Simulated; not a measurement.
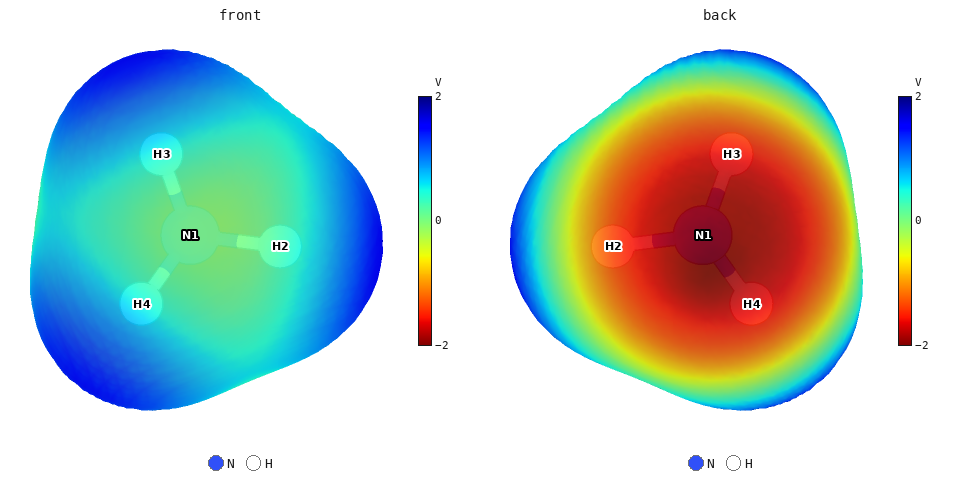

Figure. NH3. The electrostatic potential painted on the density surface at 0.002 e/bohr³, seen from the front and from behind; the colour scale runs from red (negative) to blue (positive).

Geometry: PBE0-D4/def2-TZVP.

Level of theory: RKS PBE0-D4/def2-TZVPPD.

Q: Where is the surface potential most negative and most positive?

A: The most negative region (about −2.0 V) lies over N1, the most positive (about +1.5 V) over H2, H3 and H4. N1 is a likely acceptor of a hydrogen bond.

Cost: the PBE0-D4/def2-TZVPPD run behind this (4 atoms in its input) needed 0.25 s (wall time) on 4 threads of Arm Neoverse V1. The host was shared, so the time is rough. The program was a development build.
